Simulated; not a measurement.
MnGa₃: single-point calculation

MnGa₃ (4 atoms in the cell), computed with DFT PBEsol, scalar-relativistic, plane waves, PAW, no spin polarisation.

The structure was built on a prototype by a generator; it need not be a known phase. It belongs to a series of runs on one base structure; here: volume nm: 1.0 V/V0. Figures and captions count atoms from 1; the log counts them from 0 in places.

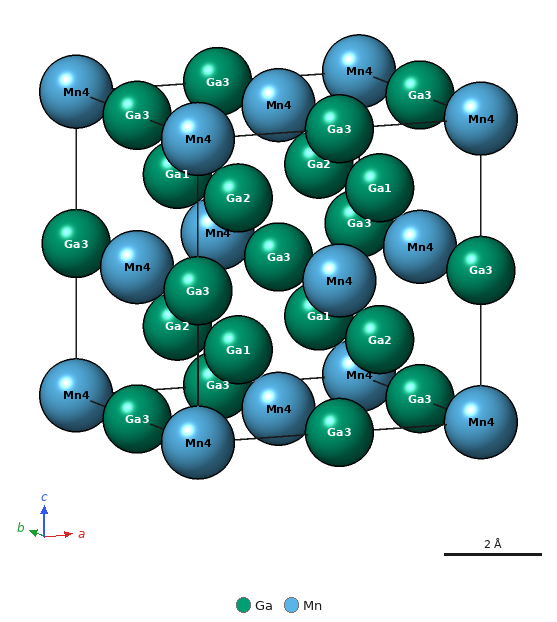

Fig. 1: The input geometry (spheres-only view of the cell 4 times as large as that of the calculation, set on its symmetry axes, seen slightly off an axis; atoms are numbered from 1 in the order of the input). An atom can appear more than once, as a periodic image.

**Input file**
```yaml
crystal:
  lattice:
    - [0.0, 3.1769426435, 3.1769426435]
    - [3.1769426435, 0.0, 3.1769426435]
    - [3.1769426435, 3.1769426435, 0.0]
  atoms:
    - { symbol: Ga, position: [0.25, 0.25, 0.25] }
    - { symbol: Ga, position: [0.75, 0.75, 0.75] }
    - { symbol: Ga, position: [0.5, 0.5, 0.5] }
    - { symbol: Mn, position: [0.0, 0.0, 0.0] }
basis:
  ecutwfc: 420
kpoints:
  mp_grid: { grid: [12, 12, 12] }
hamiltonian:
  xc: pbesol
scf:
  occupations: { method: gaussian, width: 0.1 }
  lower_state_search: "off"
output:
  forces: true
  stress: true
  eigenvalues: true
```

Run on 1 thread of AMD EPYC (Zen 3), 189 GiB of memory available, shared host.

Launched with:
```bash
dft run input.yaml --threads 1 --pin off --max-ram 2560MiB --backend cpu --events-out ev --progress --plain --runs-dir out
```

**Output**
```
Engine: dft, x86_64-unknown-linux-gnu
Pseudopotentials: kind: paw
Pseudopotential: Ga, paw, valence charge 13, recommended cutoff 420 eV (normal), Ga.paw
Pseudopotential: Mn, paw, valence charge 15, recommended cutoff 420 eV (normal), Mn.paw
Functional definition: PBEsol
  exchange = pbesol_x
  correlation = pbesol_c
Crystal: 4 atoms, lattice volume = 64.130 Å³
Basis set: ecut = 420 eV, 1243 PW (Γ), exchange–correlation on 64×64×64 points (8 copies of the dense FFT grid, shifted against one another)
Bands: 33, of which v1, the nominal top of the filled ones, is band 27 counted from 1 (26 counted from 0)
Symmetry: 48 space group operations
Space group: Fm-3m (ITA 225), of the structure as read, at distance tolerance 4.0e-5 Å
k-points: 72 of 1728
Non-local potential: Ga, projectors of the file, l = 0: 2, l = 1: 2, l = 2: 3, l = 3: 1
Non-local potential: Mn, projectors of the file, l = 0: 3, l = 1: 2, l = 2: 3, l = 3: 1
PAW form: soft (Blöchl's): semilocal exchange-correlation on the pseudo side does not see the compensation charge
PAW frozen core: Ga, regenerated for the run's functional, and the local potential with it (the file was generated under x = pbe(κ = 0.804, μ = 0.2195149727645171), c = pbe(β = 0.06672455060314922))
PAW frozen core: Mn, regenerated for the run's functional, and the local potential with it (the file was generated under x = pbe(κ = 0.804, μ = 0.2195149727645171), c = pbe(β = 0.06672455060314922))
PAW one-centre angular grid: Ga, 590 points (default); XC on 64 Gauss nodes
PAW one-centre angular grid: Mn, 590 points (default); XC on 64 Gauss nodes
Initial density: superposition of atomic densities (neutral atoms: chi_scale 0, normalization atom), corrected by the library's trained network
Initial wavefunctions: pseudopotential atomic-orbital guess
Functional: x = pbesol(κ = 0.804, μ = 0.12345679012345678), c = pbesol(β = 0.046)
SCF iter   1: F=—  HF=-15096.605739 eV  |F-HF|=—  |Δ(HF+E_count)|=         —  Δρ=1.47e-2  dr2=1.54e-1  ethr=1.77e-3  ⟨swp⟩=5.3  Hψ=8191  notcnv=0
preconditioner: auto → Kerker (q_TF=auto, 2.651 Å⁻¹)  [metal: Δε(μ)=0.015 eV  Ē_g=13.370 eV  σ=0.100 eV  W_gap=0.09  n_scr=14 (ndim 8)  ℏωp=31.4 eV  f_vac=0.000  D(μ)=4.72/eV (n_scr^D=58)]
SCF iter   2: F=—  HF=-15096.597709 eV  |F-HF|=—  |Δ(HF+E_count)|=   8.03e-3  Δρ=6.84e-3  dr2=3.89e-2  ethr=2.85e-4  ⟨swp⟩=2.0  Hψ=3143  notcnv=0  defer=13
SCF iter   3: F=—  HF=-15096.595076 eV  |F-HF|=—  |Δ(HF+E_count)|=   2.63e-3  Δρ=9.06e-4  dr2=6.22e-4  ethr=7.21e-5  ⟨swp⟩=1.2  Hψ=2354  notcnv=0  defer=13
SCF iter   4: F=—  HF=-15096.594824 eV  |F-HF|=—  |Δ(HF+E_count)|=   2.51e-4  Δρ=3.66e-4  dr2=1.83e-4  ethr=1.15e-6  ⟨swp⟩=2.0  Hψ=3688  notcnv=0  defer=13
SCF iter   5: F=—  HF=-15096.594773 eV  |F-HF|=—  |Δ(HF+E_count)|=   5.10e-5  Δρ=1.73e-4  dr2=2.42e-5  ethr=3.39e-7  ⟨swp⟩=2.0  Hψ=3618  notcnv=0  defer=13
SCF iter   6: F=—  HF=-15096.594767 eV  |F-HF|=—  |Δ(HF+E_count)|=   6.28e-6  Δρ=4.55e-5  dr2=1.48e-6  ethr=4.49e-8  ⟨swp⟩=2.0  Hψ=2920  notcnv=0  defer=13
SCF iter   7: F=-15096.594767 eV  HF=-15096.594767 eV  |F-HF|=8.46e-8  |Δ(HF+E_count)|=   1.15e-7  Δρ=7.34e-6  dr2=4.80e-8  ethr=1.85e-10  ⟨swp⟩=5.5  Hψ=10864  notcnv=0
SCF 1 converged in 7 iterations: F = -15096.594767 eV  dr2 = 4.80e-8
  greatest PAW one-centre occupation: 1.000 electrons in one spin orbital (limit 2), on the Mn atom at site 3 (counted from 0), in its partial waves of l = 1
SCF converged after 7 iterations
Free energy (F): -15096.594767 eV
Harris-Foulkes:  -15096.594767 eV  (|F-HF|=8.46e-8)
Internal energy: -15096.571203 eV  (E = F + TS)
E sigma→0 (E₀):  -15096.582985 eV
Entropy (-TS):   -0.023564 eV (-5.891 meV/atom)
Fermi energy:    12.018142 eV
--- Per-component energies (eV) ---
  E_band       = -289.753601
  E_kinetic    = 653.226958
  E_local      = -7009.973864  (includes V_loc(G=0)·N_el)
  E_nonlocal   = 1519.955714
  E_hartree    = 3197.505171
  E_xc         = -318.258673
  E_vxc        = -318.897599  (∫ρ·V_xc dr)
  E_paw        = -7116.823326  (= ΣΔE_a)
  E_vpaw       = -1529.065686  (= ΣTr[D̂ρ^β])
  E_aug_tail   = -0.000362  (compensation charges beyond the density's cutoff)
  E_ewald      = -6024.961404
  E_core_change = 2.758584  (= ΣΔE_core)
  E_smearing   = -0.023564  (= −TS)
  E_closure    = -0.000000  (closes the sum)
  Σ components = -15096.594767   (vs F -15096.594767, Δ=0.00e0)
--- Forces (eV/Å), atoms counted from 1 ---
  atom   1  Ga     0.00000000    -0.00000000     0.00000000
  atom   2  Ga     0.00000000     0.00000000     0.00000000
  atom   3  Ga     0.00000000     0.00000000     0.00000000
  atom   4  Mn    -0.00000000     0.00000000    -0.00000000
  max |Σ_I F_I| component: 5.09e-17 eV/Å
--- Stress (GPa, compression-positive) ---
       -9.954308      -0.000000      -0.000000
       -0.000000      -9.954308       0.000000
       -0.000000      -0.000000      -9.954308
  P = ⅓ Tr σ = -9.9543 GPa (-99.543 kbar)
--- Band table (eV; the first three rows and the last of 72) ---
  k-point 0: bands = ["-66.3099", "-35.2215", "-35.2215", "-35.2215", "-3.0903", "-3.0903", "-3.0782", "-3.0782", "-3.0782", "-2.8281", "-2.8281", "-2.8281", "-2.7417", "-2.7417", "-2.6436", "-2.6436", "-2.6436", "-2.6111", "-2.6111", "0.6967", "9.9166", "9.9166", "9.9166", "10.5406", "11.5345", "11.5345", "12.5917", "12.7416", "12.7416", "12.7416", "14.9477", "14.9477", "14.9477"]
  k-point 1: bands = ["-66.3099", "-35.2216", "-35.2215", "-35.2215", "-3.0864", "-3.0864", "-3.0806", "-3.0804", "-3.0804", "-2.8245", "-2.8245", "-2.8208", "-2.7413", "-2.7413", "-2.6497", "-2.6462", "-2.6462", "-2.6129", "-2.6129", "0.7756", "9.1931", "9.9113", "9.9113", "11.0457", "11.4065", "11.4065", "11.7455", "12.8949", "12.8949", "13.5567", "14.8176", "14.8221", "14.8221"]
  k-point 2: bands = ["-66.3098", "-35.2217", "-35.2215", "-35.2215", "-3.0867", "-3.0867", "-3.0858", "-3.0752", "-3.0752", "-2.8143", "-2.8143", "-2.8014", "-2.7402", "-2.7402", "-2.6674", "-2.6536", "-2.6536", "-2.6181", "-2.6181", "1.0121", "8.0773", "9.8789", "9.8789", "10.7753", "11.2091", "11.2091", "12.0341", "13.1546", "13.1546", "13.3489", "14.4376", "14.4376", "15.3828"]
  k-point 71: bands = ["-66.3098", "-35.2220", "-35.2220", "-35.2218", "-3.1099", "-3.1065", "-3.1065", "-3.0374", "-3.0003", "-2.8043", "-2.7857", "-2.7857", "-2.7519", "-2.7195", "-2.6877", "-2.6877", "-2.6618", "-2.6618", "-2.6083", "4.7770", "5.1259", "5.1259", "7.2023", "10.9738", "10.9738", "11.5905", "11.5930", "12.1280", "14.1141", "14.3691", "14.3691", "15.6351", "18.9705"]
```

**Summary**

| quantity | value |
| --- | --- |
| outcome | converged |
| space group (tolerance 0.01 Å) | Fm-3m (225) |
| electrons treated | 54 |
| free energy | −15096.5948 eV |
| Fermi energy | 12.018 eV |
| gap on the k-point mesh | none (metallic) |
| pressure | −9.95 GPa |
| largest force (length of the vector) | under 0.001 eV/Å |
| wall time | 13 s |
| peak memory | 0.44 GiB |

**Remarks**

The run has no spin polarisation, so a magnetic state may lie lower. The cell is under a tension of 10.0 GPa at this level, so it is not at its equilibrium volume.
